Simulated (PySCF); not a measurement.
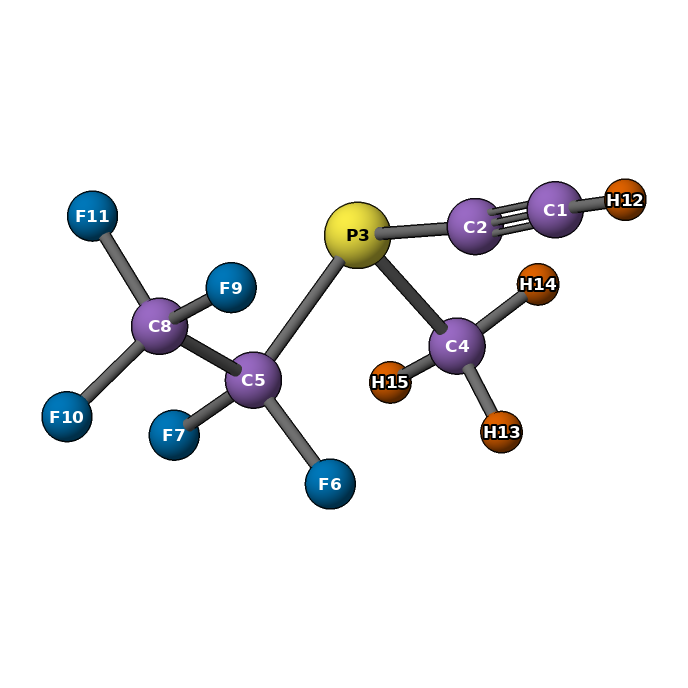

The questions are on isotropic NMR shieldings of the C atoms. The geometry was computed by an optimisation with GFN2-xTB. No frequency run is at hand to confirm it as a minimum. Method: GIAO PBE0/pcSseg-1 NMR shielding, non-relativistic, gas phase (PySCF 2.14.0).

List the isotropic NMR shieldings of the C atoms.

| atom | σ (ppm) |
| --- | --- |
| C1 | 81.1 |
| C2 | 103.4 |
| C4 | 177.3 |
| C5 | 58.6 |
| C8 | 57.5 |

The geometry is semi-empirical. Around P such bond lengths and angles can be off by a tenth of an ångström or more and by several degrees, and values that hang on the shape move with them.

Run time: the PBE0/pcSseg-1 NMR shielding run behind this (15 atoms in its input) took 95 s on one thread (processor not recorded).
